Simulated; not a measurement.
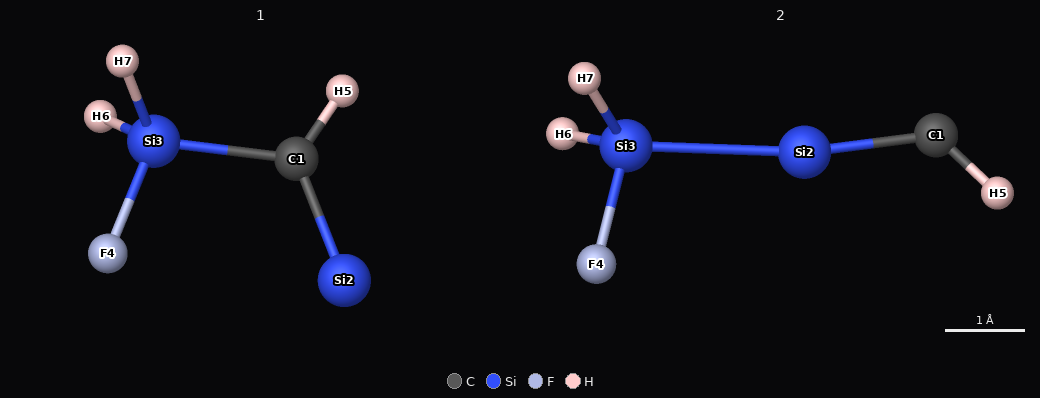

Two geometries of CH3FSi2, drawn at one scale. One is the start of a relaxation, the other its converged end. Style: ball-and-stick. Shown from a free direction.

The calculation used RKS PBE0-D4/def2-TZVP. Set-up: force threshold 0.005 eV/Å; at most 200 steps.

### Which of the two is the end point?

Structure 1 is the relaxed one. The energy falls by 60.5 kcal/mol in 23 accepted moves (24 points after the start). Largest force component: 2.3 eV/Å at the start, 0.001 eV/Å at the end. The line search rejected the trial step at point 17 of the run. H5 moves most after the best rigid fit: 2.15 Å. By element the largest moves are H 2.15 Å, Si 1.84 Å, C 1.57 Å, F 0.43 Å. Near-neighbour distances that change, for instance: C1–Si3 3.962 → 1.827 Å, Si2–Si3 2.275 → 2.998 Å, Si3–H6 1.469 → 1.486 Å, C1–H5 1.080 → 1.090 Å. New bonds form: C1–Si3 (3.96 → 1.83 Å). Bonds break: Si2–Si3 (2.27 → 3.00 Å). Bond angles that change, for instance: F4–Si3–H6 103.2° → 107.0°. The run took 51 s on 2 threads of Intel Xeon Platinum 8488C (shared host).
